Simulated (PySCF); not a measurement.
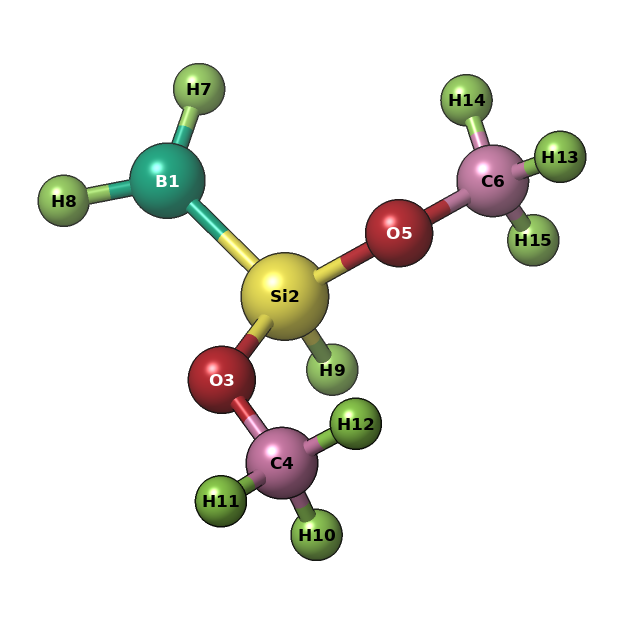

The geometry was computed by an optimisation with PBE0-D3(BJ)/def2-SVP. No frequency run is at hand to confirm it as a minimum. Properties computed with B3LYP/pcJ-1 indirect spin-spin coupling, non-relativistic, gas phase (PySCF 2.14.0). Isotopes: 11B, 13C, 1H, 17O, 29Si.

Give the spin–spin coupling constants of these pairs, with the number of bonds between them: B1/H7, B1/H8, B1/Si2, Si2/O3, Si2/O5, B1/H9, B1/O5, Si2/H8, Si2/C4, Si2/H10, Si2/H13, Si2/H15.

```json
{"pair": "B1, H7", "bonds apart": "1", "J (Hz)": "131.8"}
{"pair": "B1, H8", "bonds apart": "1", "J (Hz)": "138.1"}
{"pair": "B1, Si2", "bonds apart": "1", "J (Hz)": "−117.1"}
{"pair": "Si2, O3", "bonds apart": "1", "J (Hz)": "−39.4"}
{"pair": "Si2, O5", "bonds apart": "1", "J (Hz)": "−33.2"}
{"pair": "B1, H9", "bonds apart": "2", "J (Hz)": "24.3"}
{"pair": "B1, O5", "bonds apart": "2", "J (Hz)": "−3.5"}
{"pair": "Si2, H8", "bonds apart": "2", "J (Hz)": "−8.9"}
{"pair": "Si2, C4", "bonds apart": "2", "J (Hz)": "4.5"}
{"pair": "Si2, H10", "bonds apart": "3", "J (Hz)": "−1.0"}
{"pair": "Si2, H13", "bonds apart": "3", "J (Hz)": "−15.6"}
{"pair": "Si2, H15", "bonds apart": "3", "J (Hz)": "−3.3"}
```

Run time: the B3LYP/pcJ-1 indirect spin-spin coupling run behind this (15 atoms in its input) needed 79 s (wall time) on one thread of Arm Neoverse N1, with a peak memory of 1.1 GiB. The host was shared, so the time is rough.
